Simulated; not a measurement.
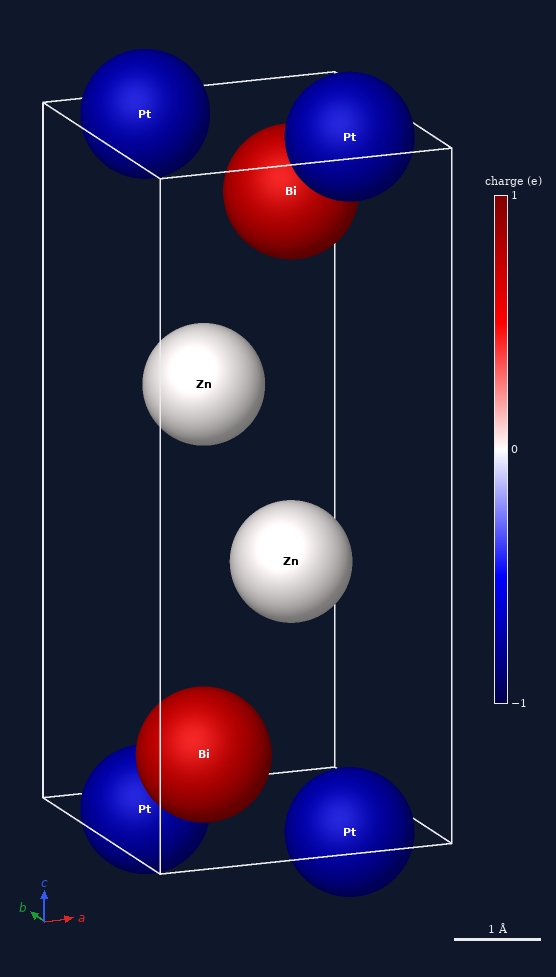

Structure drawing (spheres-only), viewed slightly off an axis. Lines trace the edges of the simulation cell. The atoms of this ZnBiPt cell are coloured by their Bader charge.

All computed values are from DFT, PAW plane waves, PBE, spin-orbit. Settings: plane waves to 420 eV, k-grid 8×8×4, Fermi-Dirac smearing of 0.021 eV, no moments seeded, so the run stays non-magnetic, spinor wavefunctions. The pressure of the cell is 156 GPa.

Which element is the most positive, and which the most negative?

Most positive: Bi; most negative: Pt. Charges: about Zn 0.0 e; Bi +0.7 e; Pt -0.7 e.

The model is a generated cell, made by putting these elements into a known structure type (the compound may or may not exist in this form); its atoms and cell weren't optimised. It went into a calculation with the program.

At this level of theory the cell isn't at rest (compressed, at 156 GPa and forces up to 34.7 eV/Å), so its distances can differ from those at equilibrium, the more so the softer the solid.

The run behind this (6 atoms in its input) needed 4.3 min of wall time on 2 threads (processor not recorded). Command: `dft run input.yaml --threads 2 --pin off --max-ram 5120MiB --backend cpu --events-out ev --progress --plain --runs-dir out`. The program was a development build.
